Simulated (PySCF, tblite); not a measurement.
# C3H7BrSi2: geometry, infrared bands and NMR shifts

Wanted: the infrared bands and NMR shifts of C3H7BrSi2 (`C#C[SiH2]C[SiH2]Br`), by calculation.

Computed with tblite 0.8.0 and PySCF 2.14.0, with density-fitted response routines of our own, on a single molecule in the gas phase. Atoms are numbered from 0 throughout.

## Step 1: Starting geometry

13 atoms, charge 0, multiplicity 1; geometry from: force field or distance geometry start.

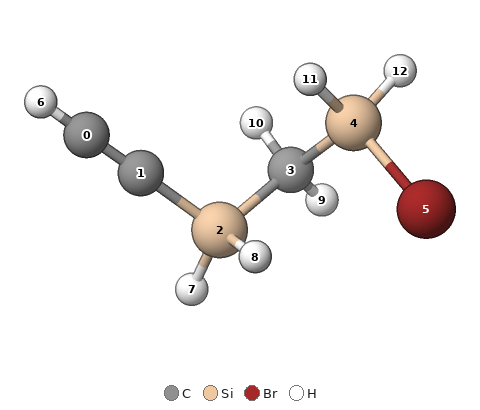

The starting geometry (carbon grey, silicon light orange, bromine red, hydrogen white), atoms numbered.

## Step 2: Optimising the geometry with GFN2-xTB

What the job is given:

```
{"job": {"kind": "relax", "xc": "GFN2-xTB", "basis": "xTB"}, "charge": 0, "multiplicity": 1}
C      3.054100    -0.465400     0.436500
C      2.047600     0.012700    -0.101100
Si     0.590600     0.727200    -0.900900
C     -0.868000    -0.453800    -0.728200
Si    -1.716900    -0.191000     0.946000
Br    -2.749200     1.787700     0.930300
H      3.899800    -0.883500     0.897500
H      0.924300     0.984400    -2.286500
H      0.242600     1.940600    -0.133400
H     -1.560800    -0.397300    -1.559900
H     -0.383700    -1.476500    -0.651700
H     -0.770000    -0.333600     2.071000
H     -2.714900    -1.251000     1.062800
```

The run is started by

```console
OMP_NUM_THREADS=1 python probes_run.py task.json out
```

This one command runs all jobs of the session in turn.

The program printed:

```text
step      E/eV     max force
  0    -475.88283    4.434
  1    -475.59573   11.932
  2    -476.02581    0.624
  3    -476.04543    0.413
  4    -476.09910    0.776
  5    -476.11320    0.539
  6    -476.12710    0.282
  7    -476.13439    0.299
  8    -476.14379    0.401
  9    -476.14949    0.246
 10    -476.15314    0.137
 11    -476.15524    0.125
 12    -476.15689    0.139
 13    -476.15820    0.101
 14    -476.15921    0.089
 15    -476.16004    0.088
 16    -476.16104    0.115
 17    -476.16242    0.138
 18    -476.16396    0.123
 19    -476.16520    0.077
 20    -476.16604    0.086
 21    -476.16667    0.083
 22    -476.16732    0.072
 23    -476.16804    0.079
 24    -476.16872    0.076
 25    -476.16933    0.084
 26    -476.16982    0.076
 27    -476.17016    0.051
 28    -476.17041    0.034
 29    -476.17067    0.056
 30    -476.17098    0.072
 31    -476.17129    0.061
 32    -476.17153    0.042
 33    -476.17173    0.045
 34    -476.17197    0.071
 35    -476.17229    0.085
 36    -476.17259    0.063
 37    -476.17277    0.036
 38    -476.17288    0.035
 39    -476.17301    0.045
 40    -476.17323    0.068
 41    -476.17351    0.071
 42    -476.17376    0.042
 43    -476.17392    0.038
 44    -476.17404    0.040
 45    -476.17422    0.056
 46    -476.17453    0.077
 47    -476.17495    0.075
 48    -476.17531    0.048
 49    -476.17555    0.040
 50    -476.17578    0.052
 51    -476.17615    0.064
 52    -476.17680    0.100
 53    -476.17767    0.106
 54    -476.17836    0.065
 55    -476.17875    0.041
 56    -476.17903    0.052
 57    -476.17950    0.095
 58    -476.18048    0.151
 59    -476.18212    0.183
 60    -476.18379    0.140
 61    -476.18486    0.064
 62    -476.18520    0.069
 63    -476.18555    0.056
 64    -476.18581    0.051
 65    -476.18671    0.040
 66    -476.18713    0.053
 67    -476.18751    0.041
 68    -476.18772    0.035
 69    -476.18791    0.030
 70    -476.18808    0.037
 71    -476.18830    0.048
 72    -476.18856    0.043
 73    -476.18883    0.036
 74    -476.18904    0.034
 75    -476.18921    0.026
 76    -476.18937    0.035
 77    -476.18950    0.023
 78    -476.18960    0.023
 79    -476.18969    0.026
 80    -476.18981    0.037
 81    -476.18999    0.067
 82    -476.19017    0.071
 83    -476.19031    0.059
 84    -476.19040    0.025
 85    -476.19045    0.020
 86    -476.19049    0.033
 87    -476.19058    0.053
 88    -476.19073    0.069
 89    -476.19093    0.060
 90    -476.19109    0.038
 91    -476.19118    0.031
 92    -476.19124    0.029
 93    -476.19133    0.032
 94    -476.19147    0.037
 95    -476.19163    0.035
 96    -476.19175    0.024
 97    -476.19181    0.018
 98    -476.19186    0.022
 99    -476.19197    0.031
100    -476.19218    0.042
101    -476.19249    0.042
102    -476.19274    0.029
103    -476.19283    0.018
104    -476.19286    0.032
105    -476.19287    0.015
106    -476.19290    0.012
107    -476.19301    0.026
108    -476.19307    0.018
109    -476.19310    0.014
110    -476.19312    0.015
111    -476.19315    0.015
112    -476.19319    0.017
113    -476.19329    0.025
114    -476.19344    0.030
115    -476.19361    0.044
116    -476.19375    0.050
117    -476.19386    0.043
118    -476.19398    0.036
119    -476.19414    0.044
120    -476.19432    0.058
121    -476.19446    0.063
122    -476.19456    0.041
123    -476.19462    0.016
124    -476.19465    0.014
125    -476.19469    0.018
126    -476.19473    0.016
127    -476.19476    0.015
128    -476.19479    0.014
129    -476.19482    0.012
130    -476.19484    0.013
131    -476.19485    0.012
132    -476.19486    0.007
```

Relaxation path: (not every step is listed) (the energy doesn't fall at every step)

| step | energy from step 0 (eV) | largest force (eV/Å) |
| --- | --- | --- |
| 0 | 0.0000 | 4.4340 |
| 1 | 0.2871 | 11.9320 |
| 2 | -0.1430 | 0.6236 |
| 3 | -0.1626 | 0.4126 |
| 4 | -0.2163 | 0.7761 |
| 5 | -0.2304 | 0.5394 |
| 6 | -0.2443 | 0.2816 |
| 7 | -0.2516 | 0.2985 |
| 8 | -0.2610 | 0.4007 |
| 19 | -0.2824 | 0.0770 |
| 30 | -0.2881 | 0.0721 |
| 41 | -0.2907 | 0.0708 |
| 52 | -0.2940 | 0.0999 |
| 63 | -0.3027 | 0.0557 |
| 74 | -0.3062 | 0.0341 |
| 85 | -0.3076 | 0.0198 |
| 96 | -0.3089 | 0.0245 |
| 107 | -0.3102 | 0.0262 |
| 118 | -0.3111 | 0.0361 |
| 127 | -0.3119 | 0.0150 |
| 128 | -0.3120 | 0.0140 |
| 129 | -0.3120 | 0.0121 |
| 130 | -0.3120 | 0.0131 |
| 131 | -0.3120 | 0.0122 |
| 132 | -0.3120 | 0.0067 |

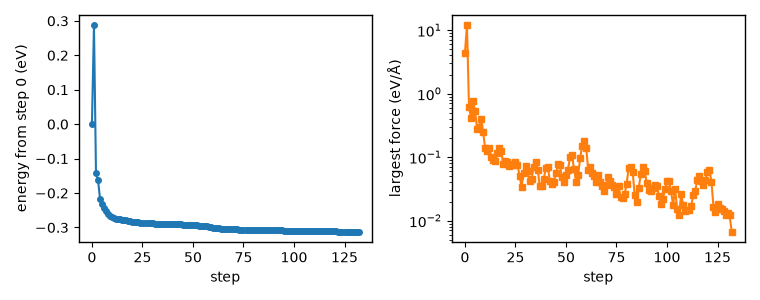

Energy and force, step by step.

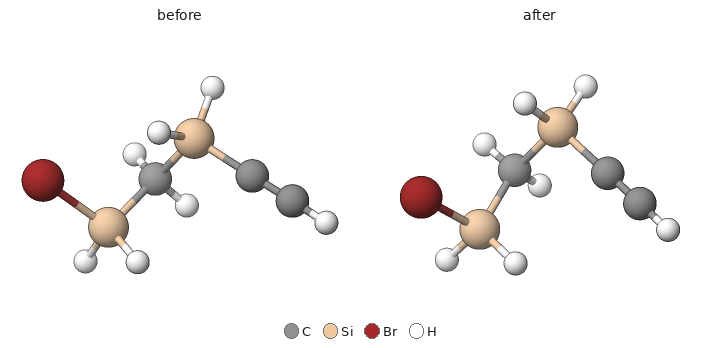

The geometry before (left) and after (right).

Close pairs (by a distance rule), those that changed most:

```csv
bond,before (Å),after (Å),change (Å)
C3–H10,1.134,1.091,-0.043
C1–Si2,1.809,1.851,+0.042
C0–C1,1.237,1.202,-0.035
Si2–C3,1.885,1.914,+0.029
Si4–H11,1.477,1.455,-0.023
Si2–H7,1.448,1.467,+0.019
Si2–H8,1.477,1.464,-0.013
C3–Si4,1.895,1.887,-0.008
```

The next job starts from the end point, and lists it.

## Step 3: Infrared spectrum with GFN2-xTB

What the job is given:

```
{"job": {"kind": "ir", "xc": "GFN2-xTB", "basis": "xTB"}, "charge": 0, "multiplicity": 1}
C      2.799398    -0.299265     0.760657
C      1.946807     0.115965     0.021533
Si     0.621051     0.746702    -1.105831
C     -0.907092    -0.365968    -0.806571
Si    -1.537212    -0.433177     0.971108
Br    -2.254766     1.600160     1.516024
H      3.549636    -0.658858     1.405601
H      1.055043     0.591549    -2.498726
H      0.320265     2.139437    -0.769774
H     -1.714067    -0.029054    -1.460232
H     -0.666649    -1.383014    -1.118969
H     -0.501450    -0.743559     1.944243
H     -2.715353    -1.280432     1.123209
```

The program printed:

```text
mode    cm-1     km/mol
  1      19.2      2.47
  2      63.8      4.38
  3      81.8      1.79
  4     146.4      2.05
  5     201.8      6.52
  6     211.8      1.71
  7     285.1     11.87
  8     402.5     10.93
  9     447.4     44.42
 10     480.9     79.04
 11     546.4      7.02
 12     585.5     13.71
 13     636.5     57.66
 14     642.5     32.45
 15     656.8      7.75
 16     684.2     20.64
 17     685.4     39.52
 18     744.7    562.13
 19     756.0    291.49
 20     777.5    318.60
 21     786.9    295.77
 22     824.7    116.15
 23    1020.5      9.12
 24    1139.8     83.43
 25    1450.4      1.07
 26    2209.0     40.58
 27    2229.4    437.84
 28    2262.4    216.50
 29    2297.9    316.53
 30    2341.4    193.69
 31    2959.1     43.83
 32    2974.9     12.09
 33    3351.4      1.01
```

The strongest bands and the atoms that carry them (share of the mass-weighted mode):

```
cm⁻¹  km/mol                                  atoms
 745   562.1   H11 21 %, H12 16 %, H8 16 %, C3 12 %
 756   291.5  Si2 20 %, H12 16 %, H11 15 %, H7 12 %
 778   318.6                       H7 36 %, H8 34 %
 787   295.8                     H12 41 %, H11 35 %
2229   437.8                                H7 95 %
2262   216.5                                H8 95 %
2298   316.5                               H12 92 %
2341   193.7                               H11 93 %
```

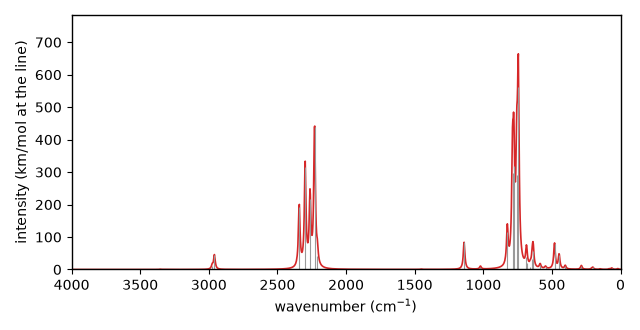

The infrared spectrum from these modes, unscaled. Lines are broadened to a width of 14 cm⁻¹ (Lorentzian).

## Step 4: Shielding tensors: PBE0/pcSseg-1

Settings changed since step 3:

```diff
@@ -1,2 +1,2 @@
-{"job": {"kind": "ir", "xc": "GFN2-xTB", "basis": "xTB"}, "charge": 0, "multiplicity": 1}
+{"job": {"kind": "nmr", "xc": "PBE0", "basis": "pcSseg-1"}, "charge": 0, "multiplicity": 1}
 C      2.799398    -0.299265     0.760657
```

Method: GIAO PBE0/pcSseg-1 NMR shielding, non-relativistic, gas phase.

The program printed:

```text
coarse grid: 53000 points
cycle   1  E = -3270.6052964370  dE = -8.253e-01  |g| = 7.999e-01  |ddm| = 3.441e+00
cycle   2  E = -3270.6040661495  dE =  1.230e-03  |g| = 5.455e-01  |ddm| = 9.374e-01
cycle   3  E = -3270.6539258625  dE = -4.986e-02  |g| = 2.046e-01  |ddm| = 5.677e-01
cycle   4  E = -3270.6623427725  dE = -8.417e-03  |g| = 9.723e-02  |ddm| = 1.958e-01
cycle   5  E = -3270.6646524038  dE = -2.310e-03  |g| = 1.962e-02  |ddm| = 7.588e-02
cycle   6  E = -3270.6647400090  dE = -8.761e-05  |g| = 4.154e-03  |ddm| = 1.712e-02
cycle   7  E = -3270.6647447518  dE = -4.743e-06  |g| = 8.475e-04  |ddm| = 4.710e-03
final grid: 108160 points
cycle   8  E = -3270.6647494704  dE = -1.320e-09  |g| = 8.868e-04  |ddm| = 2.196e-03
cycle   9  E = -3270.6647494003  dE =  7.009e-08  |g| = 1.021e-03  |ddm| = 1.876e-03
cycle  10  E = -3270.6647496417  dE = -2.414e-07  |g| = 1.802e-04  |ddm| = 1.036e-03
cycle  11  E = -3270.6647496498  dE = -8.110e-09  |g| = 3.167e-05  |ddm| = 1.328e-04
cycle  12  E = -3270.6647496501  dE = -2.897e-10  |g| = 5.091e-06  |ddm| = 3.170e-05
converged SCF energy = -3270.6647496501

GIAO shielding tensors (ppm)
atom      isotropic    diamagn.    paramagn.     s11        s22        s33       span
  0 C       80.776     260.655    -179.879     -4.299     -1.214    247.840    252.138
  1 C      100.870     260.236    -159.366      3.590     10.284    288.738    285.148
  2 Si     419.091     879.973    -460.882    399.064    412.147    446.062     46.998
  3 C      187.027     258.707     -71.680    177.052    185.281    198.747     21.694
  4 Si     362.302     877.750    -515.448    308.523    375.952    402.431     93.908
  5 Br    2776.683    3125.313    -348.629   2637.959   2799.573   2892.518    254.558
  6 H       29.722      33.124      -3.402     24.426     24.825     39.914     15.488
  7 H       27.090      27.706      -0.616     23.016     25.134     33.118     10.102
  8 H       26.939      28.510      -1.570     23.208     26.782     30.828      7.620
  9 H       31.474      30.487       0.987     26.689     29.194     38.538     11.849
 10 H       31.565      31.864      -0.299     26.364     28.345     39.985     13.622
 11 H       26.129      29.236      -3.107     22.258     24.673     31.456      9.198
 12 H       26.175      27.567      -1.392     20.903     24.793     32.829     11.926
```

Run time: 44 s. Hardware: 1 thread of Arm Neoverse N1, shared host; peak memory 0.96 GiB.

Shifts follow as δ = σ(reference) − σ, with reference shieldings (ppm) from runs at the same level and on the same kind of geometry: ¹H TMS 31.72, ¹³C TMS 186.9, ²⁹Si TMS 349.2, ⁷⁹Br HBr 2622. The references are single molecules in the gas phase. Atoms listed in one row are averaged.

| atoms | environment | σ (ppm) | δ (ppm) | δ scaled to CDCl3 |
| --- | --- | --- | --- | --- |
| C0 | terminal alkyne carbon | 80.8 | 106.1 | 101.7 |
| C1 | alkyne carbon | 100.9 | 86.1 | 82.1 |
| C3 | sp3 CH2 bonded to 2 Si | 187.0 | -0.1 | -2.0 |
| H11, H12 | hydrogen on a silicon bonded to C, Br | 26.15 | 5.56 | – |
| H7, H8 | hydrogen on a silicon bonded to 2 C | 27.01 | 4.70 | – |
| H6 | hydrogen on a terminal alkyne carbon | 29.72 | 2.00 | 1.99 |
| H9, H10 | hydrogen on an sp3 CH2 bonded to 2 Si | 31.52 | 0.20 | 0.29 |
| Si4 | silicon bonded to C, Br, 2 H | 362.3 | -13.1 | – |
| Si2 | silicon bonded to 2 C, 2 H | 419.1 | -69.9 | – |
| Br5 | bromine bonded to Si | 2777 | -155 | – |

The scaled column applies a straight-line fit of computed shieldings to shifts measured in CDCl3, with any fitted terms for Cl, Br or S neighbours (root-mean-square error 0.16 ppm for H, 1.9 ppm for C).

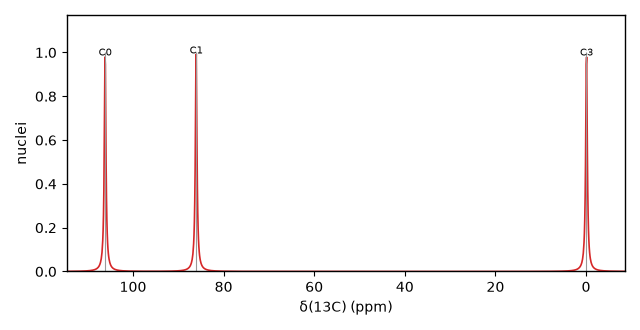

¹³C lines at the computed shifts, without couplings. Lines are broadened to a width of 0.43 ppm (Lorentzian).

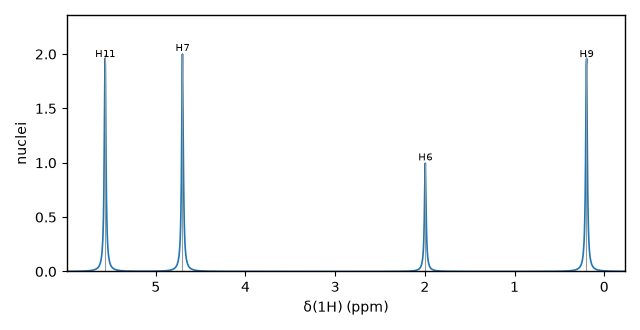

¹H lines at the computed shifts, without couplings. Lines are broadened to a width of 0.02 ppm (Lorentzian).

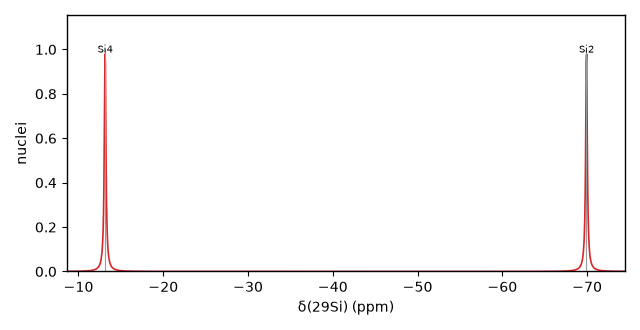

²⁹Si lines at the computed shifts, without couplings. Lines are broadened to a width of 0.23 ppm (Lorentzian).

The run also stored atomic charges by several schemes (e):

| atoms | Mulliken | IAO | Hirshfeld | ESP fit |
| --- | --- | --- | --- | --- |
| C0 | -0.19 | -0.19 | -0.08 | -0.32 |
| C1 | -0.19 | -0.33 | -0.15 | -0.18 |
| Si2 | 0.69 | 0.78 | 0.36 | 0.47 |
| C3 | -0.86 | -0.83 | -0.25 | -0.39 |
| Si4 | 0.72 | 0.74 | 0.33 | 0.26 |
| Br5 | -0.39 | -0.28 | -0.12 | -0.19 |

Mulliken charges:

C0 -0.19; C1 -0.19; Si2 0.69; C3 -0.86; Si4 0.72; Br5 -0.39; H6 0.07; H7 -0.07; H8 -0.04; H9 0.18; H10 0.18; H11 -0.04; H12 -0.06

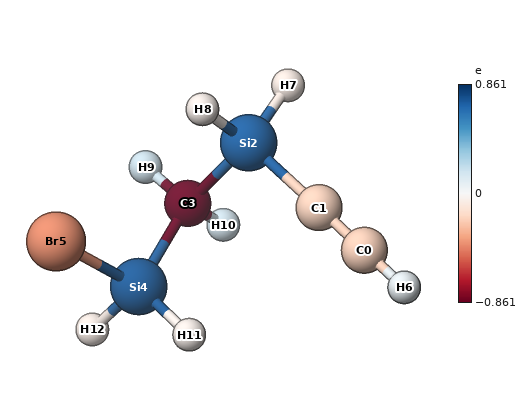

Mulliken charges, as colours on the atoms.

Mayer bond orders: C0–C1 2.55, C1–Si2 0.91, Si2–C3 0.90, C3–Si4 0.93, Si4–Br5 0.90.

## Step 5: Outcome

```
                                                              quantity                       value
                             strongest single infrared mode (GFN2-xTB)        745 cm⁻¹, 562 km/mol
                                          zero-point energy (GFN2-xTB)               49.9 kcal/mol
                                ¹³C shifts against TMS (PBE0/pcSseg-1)       106.1, 86.1, -0.1 ppm
¹H shifts against TMS (PBE0/pcSseg-1, means over atoms taken as alike)  5.56, 4.70, 2.00, 0.20 ppm
                               ²⁹Si shifts against TMS (PBE0/pcSseg-1)            -13.1, -69.9 ppm
                               ⁷⁹Br shifts against HBr (PBE0/pcSseg-1)                    -155 ppm
```

**Reading.** The optimisation took 132 steps and gained 0.312 eV; among the close pairs (by a distance rule), C3–H10 changed most, from 1.134 to 1.091 Å. All 33 modes are real, so the xTB geometry is a minimum. The strongest single mode, at 745 cm⁻¹, is spread over several atoms, H11, H12, H8, C3 among them. GFN2-xTB is a fitted tight-binding method: band positions and strengths are rough. Its intensities can rank the bands wrongly. At PBE0/pcSseg-1: Shielding is most anisotropic at C1 (span 285 ppm, paramagnetic term -159 ppm). Spin-orbit coupling is left out, which matters for shieldings and couplings at and beside the heavy atoms.
